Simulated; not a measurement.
**CH6FNOSi: density, localisation and related maps**

Input

```
crystal:
  periodic: [false, false, false]
  atoms:
    - { symbol: "N", position_ang: [0.065, -1.4163, 1.5791] }
    - { symbol: C, position_ang: [0.2204, -0.7182, 0.3026] }
    - { symbol: F, position_ang: [-0.5055, -1.4368, -0.6187] }
    - { symbol: O, position_ang: [-0.2617, 0.5793, 0.3552] }
    - { symbol: Si, position_ang: [-0.0475, 1.5618, -0.9481] }
    - { symbol: H, position_ang: [-0.9597, -1.1821, 1.7935] }
    - { symbol: H, position_ang: [0.102, -2.3666, 1.3848] }
    - { symbol: H, position_ang: [1.3274, -0.7042, 0.0327] }
    - { symbol: H, position_ang: [-0.7645, 1.0914, -2.0857] }
    - { symbol: H, position_ang: [-0.5071, 2.9425, -0.5847] }
    - { symbol: H, position_ang: [1.3966, 1.5922, -1.1901] }
basis:
  gaussian: { orbitals: def2-mTZVP }
hamiltonian:
  xc: b3lyp
  dispersion: d4
relax:
  f_tol: 0.02
  max_steps: 50
output:
  orbitals: {}
```

Launched as:

```sh
dft run input.yaml --threads 2 --pin off --max-ram 3072MiB --backend cpu --events-out ev --progress --plain --runs-dir out
```

The fields are those of the relaxed geometry.

Theory: RKS B3LYP-D4/def2-mTZVP.

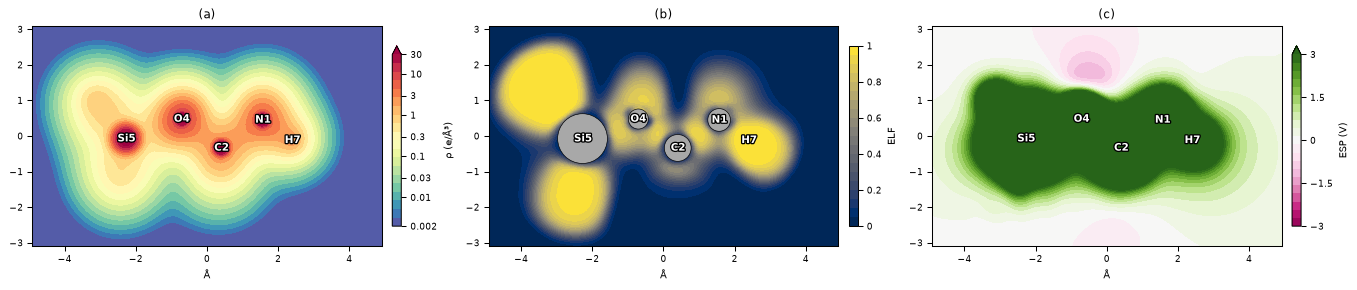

Figure 1. (a) total electron density; (b) electron localisation function; (c) molecular electrostatic potential on the plane of atoms N1, C2 and O4. Grey discs cover the atomic cores in the ELF map.

Read the bonding off the picture.

Atoms in the plane: N, C, O, Si and H. C–O (1.37 Å): the density is about 2.2 e/Å³ at the midpoint, with its minimum of 1.9 e/Å³ about 0.5 Å from C; the ELF peaks at about 0.90 between the atoms, as expected for a polar covalent bond. C–N (1.40 Å): the density is about 2.2 e/Å³ at the midpoint; the ELF peaks at about 0.95 between the atoms: localised, covalent bonding. Si–O (1.67 Å): ρ is about 1.1 e/Å³ halfway; the ELF peaks at about 0.90 between the atoms (a polar covalent bond). N–H (1.01 Å): ρ at the midpoint is about 2.9 e/Å³; the ELF climbs to about 1 towards the hydrogen, as it does in any bond to H: an ordinary covalent bond to hydrogen. The ELF also peaks beside O4, away from the bonds: lone-pair regions. In this plane, outside the dense part of the molecule, the potential is most negative (−1.2 V) near O4.

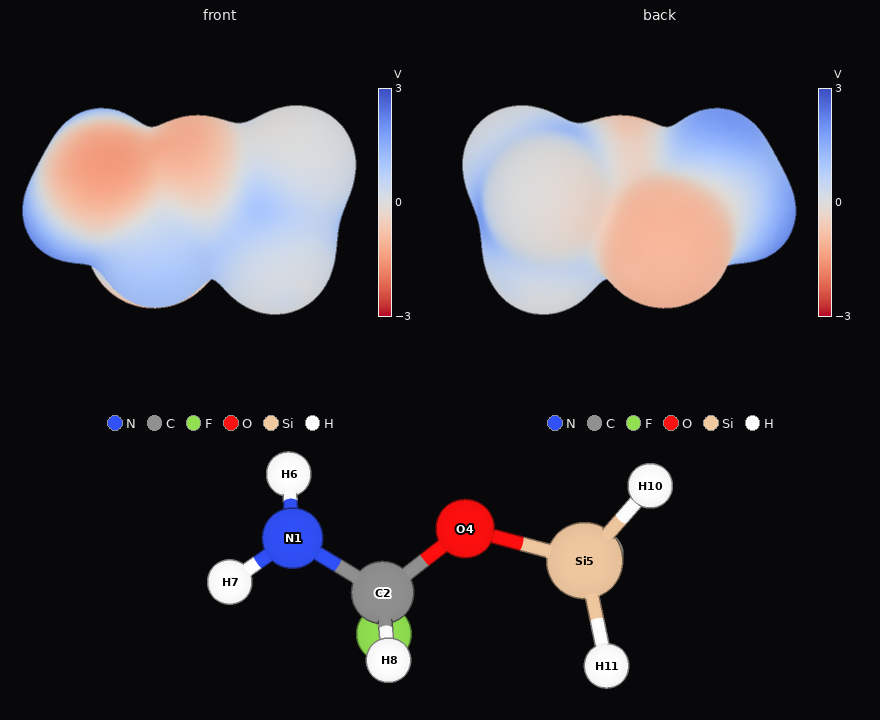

Figure 2. The molecular electrostatic potential painted on the density surface at 0.002 e/bohr³, seen from the front and from behind; red is negative and blue positive. The bare structure is drawn below in the same view.

Where is the surface potential most negative and most positive?

The most negative region (about −1.5 V, or −35 kcal/mol for a unit charge) lies over N1, the most positive (about +2.0 V, or +46 kcal/mol for a unit charge) over H7. N1 is a likely acceptor of a hydrogen bond.

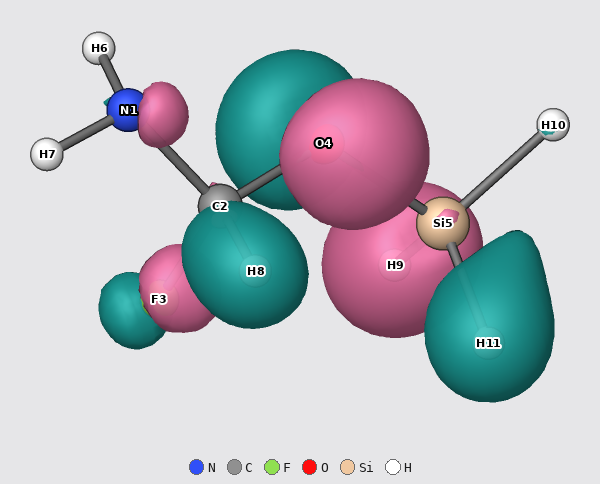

Figure 3. The HOMO−1 at ±0.15 Å⁻³ᐟ² (teal and pink are the two phases), seen at a tilt.

What is the character of this orbital?

Its weight (Hirshfeld) is mainly on O4 (about 45 %), Si5 (about 15 %), H9 (about 10 %), H11 (about 10 %) and C2 (about 5 %). Its energy is −8.64 eV.

Timing: the B3LYP-D4/def2-mTZVP relaxation behind this (11 atoms in its input) took 19 s of wall time on 2 threads of AMD EPYC 9B45 (Zen 5), with a peak memory of 0.29 GiB. The host was shared with other jobs. The program was a development build.
